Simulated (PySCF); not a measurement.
# C₃H₇BO₂: core binding energies at several levels of theory, part 2 of 4

PySCF 2.14.0. Atoms count from 0. The steps go on from the part before.

## 5. Core-electron binding energies: PBE0, X2C

What the job is given:

```
{"job": {"kind": "xps", "xc": "PBE0"}, "charge": 0, "multiplicity": 1}
C      2.260774    -0.035497    -0.143246
C      1.127966     0.580483     0.203023
C     -0.035300    -0.055088     0.899633
B     -1.261536    -0.159969    -0.091827
O     -1.882870     0.999427    -0.460946
O     -1.628576    -1.393830    -0.542627
H      2.433799    -1.090159     0.095518
H      3.056507     0.492722    -0.675260
H      1.002463     1.637715    -0.064111
H     -0.340213     0.571022     1.756708
H      0.232521    -1.052756     1.278085
H     -2.595791     0.899796    -1.098689
H     -2.361229    -1.405015    -1.166140
```

With the program's defaults for keys left out, this is: delta-SCF UKS PBE0, pcX-2 on the ionised atom, pcseg-1 elsewhere, spin-free X2C.

The program printed:

```text
ground state, core basis on atom 0 (C), 150 functions
  cycle   1  E = -293.55997791  |g| = 8.16e-01
  cycle   2  E = -293.47500042  |g| = 1.07e+00
  cycle   3  E = -293.69119168  |g| = 7.25e-02
  cycle   4  E = -293.69219992  |g| = 2.84e-02
  cycle   5  E = -293.69238990  |g| = 8.55e-03
  cycle   6  E = -293.69240444  |g| = 3.61e-03
  cycle   7  E = -293.69240807  |g| = 4.22e-04
  E(ground) = -293.69267004 Eh
hole in C 1s of atom 0
  cycle   1  E = -282.49135004  |g| = 1.51e+00
  cycle   2  E = -282.04388490  |g| = 1.66e+00
  cycle   3  E = -283.01431904  |g| = 3.11e-01
  cycle   4  E = -283.04960412  |g| = 1.38e-01
  cycle   5  E = -283.05927320  |g| = 2.49e-02
  cycle   6  E = -283.05957889  |g| = 9.95e-03
  cycle   7  E = -283.05963319  |g| = 3.69e-03
  cycle   8  E = -283.05965747  |g| = 1.97e-03
  cycle   9  E = -283.05966557  |g| = 1.46e-03
  cycle  10  E = -283.05966812  |g| = 5.72e-04
  cycle  11  E = -283.05966889  |g| = 1.70e-04
  E(ion) = -283.05989944 Eh   <S^2> = 0.7752   hole on atom = 1.000   binding energy = 289.332 eV
ground state, core basis on atom 1 (C), 150 functions
  cycle   1  E = -293.69353417  |g| = 5.97e-02
  cycle   2  E = -293.69338617  |g| = 3.04e-02
  cycle   3  E = -293.69336282  |g| = 3.17e-02
  cycle   4  E = -293.69361863  |g| = 1.48e-03
  cycle   5  E = -293.69361969  |g| = 2.01e-04
  E(ground) = -293.69373560 Eh
hole in C 1s of atom 1
  cycle   1  E = -282.47365403  |g| = 1.52e+00
  cycle   2  E = -281.92980913  |g| = 1.74e+00
  cycle   3  E = -282.96812638  |g| = 3.93e-01
  cycle   4  E = -283.01814632  |g| = 1.96e-01
  cycle   5  E = -283.03780016  |g| = 3.32e-02
  cycle   6  E = -283.03838702  |g| = 1.18e-02
  cycle   7  E = -283.03850776  |g| = 6.07e-03
  cycle   8  E = -283.03858730  |g| = 4.23e-03
  cycle   9  E = -283.03864755  |g| = 2.42e-03
  cycle  10  E = -283.03867152  |g| = 1.10e-03
  cycle  11  E = -283.03867314  |g| = 5.23e-04
  cycle  12  E = -283.03867290  |g| = 1.24e-04
  E(ion) = -283.03877832 Eh   <S^2> = 0.7973   hole on atom = 1.000   binding energy = 289.936 eV
ground state, core basis on atom 2 (C), 150 functions
  cycle   1  E = -293.69127827  |g| = 5.81e-02
  cycle   2  E = -293.69126706  |g| = 1.44e-02
  cycle   3  E = -293.69125389  |g| = 1.60e-02
  cycle   4  E = -293.69131464  |g| = 2.64e-03
  cycle   5  E = -293.69131515  |g| = 1.25e-04
  E(ground) = -293.69133451 Eh
hole in C 1s of atom 2
  cycle   1  E = -282.49433205  |g| = 1.52e+00
  cycle   2  E = -282.11779213  |g| = 1.60e+00
  cycle   3  E = -283.00221257  |g| = 3.19e-01
  cycle   4  E = -283.02689381  |g| = 2.08e-01
  cycle   5  E = -283.04840876  |g| = 2.66e-02
  cycle   6  E = -283.04870497  |g| = 1.06e-02
  cycle   7  E = -283.04875444  |g| = 2.74e-03
  cycle   8  E = -283.04875923  |g| = 1.53e-03
  cycle   9  E = -283.04876108  |g| = 6.11e-04
  cycle  10  E = -283.04876150  |g| = 3.60e-04
  E(ion) = -283.04879964 Eh   <S^2> = 0.7620   hole on atom = 1.000   binding energy = 289.598 eV
ground state, core basis on atom 3 (B), 150 functions
  cycle   1  E = -293.69162123  |g| = 4.87e-02
  cycle   2  E = -293.69163665  |g| = 2.05e-02
  cycle   3  E = -293.69168555  |g| = 1.42e-02
  cycle   4  E = -293.69172599  |g| = 3.54e-03
  cycle   5  E = -293.69172923  |g| = 5.50e-04
  cycle   6  E = -293.69173055  |g| = 1.32e-04
  E(ground) = -293.69186218 Eh
hole in B 1s of atom 3
  cycle   1  E = -286.06086215  |g| = 1.18e+00
  cycle   2  E = -284.45399780  |g| = 1.77e+00
  cycle   3  E = -286.25658785  |g| = 5.79e-01
  cycle   4  E = -286.43568497  |g| = 1.84e-01
  cycle   5  E = -286.44943519  |g| = 9.33e-02
  cycle   6  E = -286.45294857  |g| = 3.22e-02
  cycle   7  E = -286.45334325  |g| = 6.50e-03
  cycle   8  E = -286.45336413  |g| = 3.48e-03
  cycle   9  E = -286.45336964  |g| = 1.43e-03
  cycle  10  E = -286.45337148  |g| = 6.60e-04
  cycle  11  E = -286.45337202  |g| = 3.69e-04
  E(ion) = -286.45352550 Eh   <S^2> = 0.7650   hole on atom = 1.000   binding energy = 196.965 eV
ground state, core basis on atom 4 (O), 150 functions
  cycle   1  E = -293.72013248  |g| = 9.05e-02
  cycle   2  E = -293.72002926  |g| = 3.36e-02
  cycle   3  E = -293.71994145  |g| = 4.05e-02
  cycle   4  E = -293.72022266  |g| = 1.66e-03
  cycle   5  E = -293.72022248  |g| = 5.28e-04
  cycle   6  E = -293.72022306  |g| = 1.18e-04
  E(ground) = -293.72049577 Eh
hole in O 1s of atom 4
  cycle   1  E = -273.12920253  |g| = 2.23e+00
  cycle   2  E = -271.33938329  |g| = 2.41e+00
  cycle   3  E = -273.63212192  |g| = 7.52e-01
  cycle   4  E = -273.90167375  |g| = 2.39e-01
  cycle   5  E = -273.92254128  |g| = 1.10e-01
  cycle   6  E = -273.92648862  |g| = 5.54e-02
  cycle   7  E = -273.92782773  |g| = 8.30e-03
  cycle   8  E = -273.92785173  |g| = 3.96e-03
  cycle   9  E = -273.92785941  |g| = 1.19e-03
  cycle  10  E = -273.92786001  |g| = 5.30e-04
  cycle  11  E = -273.92786013  |g| = 1.29e-04
  E(ion) = -273.92816181 Eh   <S^2> = 0.7576   hole on atom = 1.000   binding energy = 538.577 eV
```

Run time: 34 s. Hardware: 1 thread of Arm Neoverse V2, shared host; peak memory 0.58 GiB.

The holes in one table. −ε is the ground-state orbital energy:

```tsv
hole	stands for	environment	ΔSCF (eV)	−ε (eV)	⟨S²⟩
C1s on C0	C0	terminal =CH2 carbon	289.33	277.8	0.775
C1s on C1	C1	alkene CH	289.94	278.3	0.797
C1s on C2	C2	allylic sp3 CH2 bonded to B	289.60	277.7	0.762
B1s on B3	B3	boron bonded to C, 2 O	196.97	185.6	0.765
O1s on O4	O4, O5	oxygen bonded to B, H	538.58	523.5	0.758
```

Each hole run stands for the others of its class of like atoms.

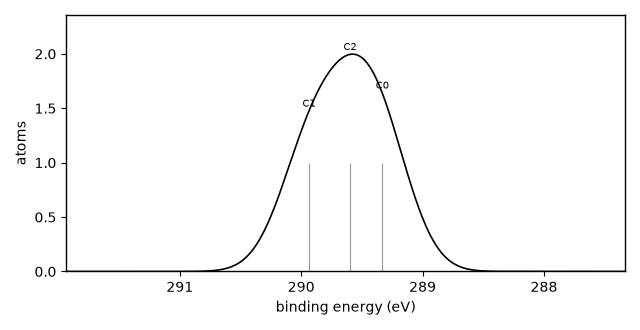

The C1s photoelectron lines, weighted by the number of atoms. Lines are broadened to a width of 0.60 eV (Gaussian).

## 6. X-ray photoelectron lines: PBE, X2C

The job, as its differences from that of step 5:

```diff
@@ -1,2 +1,2 @@
-{"job": {"kind": "xps", "xc": "PBE0"}, "charge": 0, "multiplicity": 1}
+{"job": {"kind": "xps", "xc": "PBE"}, "charge": 0, "multiplicity": 1}
 C      2.260774    -0.035497    -0.143246
```

With the program's defaults for keys left out, this is: delta-SCF UKS PBE, pcX-2 on the ionised atom, pcseg-1 elsewhere, spin-free X2C.

The program printed:

```text
ground state, core basis on atom 0 (C), 150 functions
  cycle   1  E = -293.47079441  |g| = 9.90e-01
  cycle   2  E = -293.06696871  |g| = 1.73e+00
  cycle   3  E = -293.66954329  |g| = 1.32e-01
  cycle   4  E = -293.67281791  |g| = 5.76e-02
  cycle   5  E = -293.67358526  |g| = 1.82e-02
  cycle   6  E = -293.67364934  |g| = 8.78e-03
  cycle   7  E = -293.67366831  |g| = 1.61e-03
  cycle   8  E = -293.67367109  |g| = 6.44e-04
  cycle   9  E = -293.67366926  |g| = 2.88e-04
  E(ground) = -293.67399222 Eh
hole in C 1s of atom 0
  cycle   1  E = -282.48662211  |g| = 1.52e+00
  cycle   2  E = -281.33408553  |g| = 2.09e+00
  cycle   3  E = -282.96138046  |g| = 4.31e-01
  cycle   4  E = -283.00946464  |g| = 2.94e-01
  cycle   5  E = -283.05323801  |g| = 6.53e-02
  cycle   6  E = -283.05488896  |g| = 2.63e-02
  cycle   7  E = -283.05522553  |g| = 5.11e-03
  cycle   8  E = -283.05524119  |g| = 1.42e-03
  cycle   9  E = -283.05524162  |g| = 8.68e-04
  cycle  10  E = -283.05524211  |g| = 6.56e-04
  cycle  11  E = -283.05524177  |g| = 1.70e-04
  E(ion) = -283.05552943 Eh   <S^2> = 0.7676   hole on atom = 1.000   binding energy = 288.943 eV
ground state, core basis on atom 1 (C), 150 functions
  cycle   1  E = -293.67452072  |g| = 7.44e-02
  cycle   2  E = -293.67385880  |g| = 5.46e-02
  cycle   3  E = -293.67339654  |g| = 6.81e-02
  cycle   4  E = -293.67463531  |g| = 7.11e-03
  cycle   5  E = -293.67464936  |g| = 5.23e-04
  cycle   6  E = -293.67464939  |g| = 3.83e-04
  E(ground) = -293.67477815 Eh
hole in C 1s of atom 1
  cycle   1  E = -282.46948764  |g| = 1.53e+00
  cycle   2  E = -279.71712806  |g| = 2.49e+00
  cycle   3  E = -282.62091489  |g| = 9.18e-01
  cycle   4  E = -282.93747642  |g| = 4.71e-01
  cycle   5  E = -283.01309167  |g| = 1.99e-01
  cycle   6  E = -283.02838750  |g| = 1.01e-01
  cycle   7  E = -283.03382857  |g| = 1.95e-02
  cycle   8  E = -283.03400391  |g| = 6.40e-03
  cycle   9  E = -283.03402741  |g| = 3.33e-03
  cycle  10  E = -283.03403339  |g| = 1.80e-03
  cycle  11  E = -283.03403642  |g| = 6.37e-04
  cycle  12  E = -283.03403727  |g| = 3.15e-04
  E(ion) = -283.03414842 Eh   <S^2> = 0.7768   hole on atom = 1.000   binding energy = 289.546 eV
ground state, core basis on atom 2 (C), 150 functions
  cycle   1  E = -293.67235642  |g| = 7.22e-02
  cycle   2  E = -293.67228618  |g| = 2.14e-02
  cycle   3  E = -293.67210135  |g| = 3.39e-02
  cycle   4  E = -293.67237810  |g| = 8.34e-03
  cycle   5  E = -293.67239772  |g| = 4.78e-04
  E(ground) = -293.67239788 Eh
hole in C 1s of atom 2
  cycle   1  E = -282.48681448  |g| = 1.53e+00
  cycle   2  E = -281.46427344  |g| = 2.06e+00
  cycle   3  E = -282.91242496  |g| = 5.12e-01
  cycle   4  E = -282.92151691  |g| = 4.73e-01
  cycle   5  E = -283.04174081  |g| = 6.63e-02
  cycle   6  E = -283.04320177  |g| = 3.80e-02
  cycle   7  E = -283.04377239  |g| = 8.33e-03
  cycle   8  E = -283.04379668  |g| = 3.58e-03
  cycle   9  E = -283.04380166  |g| = 1.42e-03
  cycle  10  E = -283.04380224  |g| = 3.41e-04
  E(ion) = -283.04383062 Eh   <S^2> = 0.7599   hole on atom = 1.000   binding energy = 289.218 eV
ground state, core basis on atom 3 (B), 150 functions
  cycle   1  E = -293.67258559  |g| = 5.91e-02
  cycle   2  E = -293.67250478  |g| = 2.98e-02
  cycle   3  E = -293.67254204  |g| = 2.75e-02
  cycle   4  E = -293.67268823  |g| = 6.49e-03
  cycle   5  E = -293.67269620  |g| = 1.57e-03
  cycle   6  E = -293.67269679  |g| = 4.83e-04
  E(ground) = -293.67286201 Eh
hole in B 1s of atom 3
  cycle   1  E = -286.05602189  |g| = 1.19e+00
  cycle   2  E = -283.92430849  |g| = 2.08e+00
  cycle   3  E = -286.23660292  |g| = 6.09e-01
  cycle   4  E = -286.42320724  |g| = 2.64e-01
  cycle   5  E = -286.44689823  |g| = 1.49e-01
  cycle   6  E = -286.45475272  |g| = 5.51e-02
  cycle   7  E = -286.45596505  |g| = 1.66e-02
  cycle   8  E = -286.45606410  |g| = 8.55e-03
  cycle   9  E = -286.45609472  |g| = 2.03e-03
  cycle  10  E = -286.45609616  |g| = 1.27e-03
  cycle  11  E = -286.45609740  |g| = 4.97e-04
  E(ion) = -286.45628817 Eh   <S^2> = 0.7659   hole on atom = 1.000   binding energy = 196.373 eV
ground state, core basis on atom 4 (O), 150 functions
  cycle   1  E = -293.70089863  |g| = 1.14e-01
  cycle   2  E = -293.70041905  |g| = 5.89e-02
  cycle   3  E = -293.69971446  |g| = 8.60e-02
  cycle   4  E = -293.70102997  |g| = 6.54e-03
  cycle   5  E = -293.70103889  |g| = 2.09e-03
  cycle   6  E = -293.70103975  |g| = 6.34e-04
  cycle   7  E = -293.70103845  |g| = 1.90e-04
  E(ground) = -293.70137126 Eh
hole in O 1s of atom 4
  cycle   1  E = -273.11938648  |g| = 2.24e+00
  cycle   2  E = -270.62108404  |g| = 2.80e+00
  cycle   3  E = -273.48085662  |g| = 9.21e-01
  cycle   4  E = -273.82354655  |g| = 4.71e-01
  cycle   5  E = -273.89378091  |g| = 2.52e-01
  cycle   6  E = -273.91377818  |g| = 1.18e-01
  cycle   7  E = -273.92034182  |g| = 3.15e-02
  cycle   8  E = -273.92077469  |g| = 1.18e-02
  cycle   9  E = -273.92084573  |g| = 2.76e-03
  cycle  10  E = -273.92085108  |g| = 7.71e-04
  cycle  11  E = -273.92085088  |g| = 2.57e-04
  E(ion) = -273.92122539 Eh   <S^2> = 0.7561   hole on atom = 1.000   binding energy = 538.245 eV
```

It took 19 s on 1 thread of Arm Neoverse V2, shared host; peak memory 0.58 GiB.

Binding energies by hole, beside the orbital energy of the ground state; the difference holds orbital relaxation and, for a density functional, its self-interaction error:

```tsv
hole	stands for	environment	ΔSCF (eV)	−ε (eV)	⟨S²⟩
C1s on C0	C0	terminal =CH2 carbon	288.94	268.5	0.768
C1s on C1	C1	alkene CH	289.55	269.0	0.777
C1s on C2	C2	allylic sp3 CH2 bonded to B	289.22	268.5	0.760
B1s on B3	B3	boron bonded to C, 2 O	196.37	177.9	0.766
O1s on O4	O4, O5	oxygen bonded to B, H	538.25	511.0	0.756
```

Each hole run stands for the others of its class of like atoms.

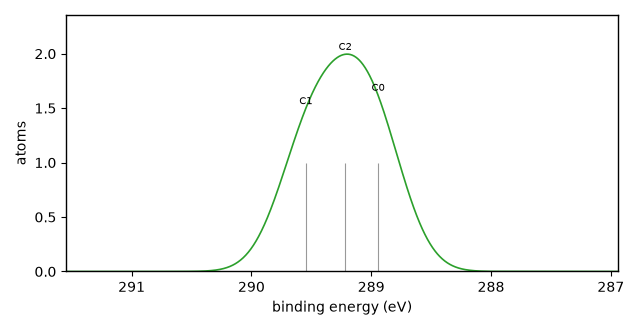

The C1s photoelectron lines, weighted by the number of atoms. Lines are broadened to a width of 0.60 eV (Gaussian).

[end of part 2 of 4]
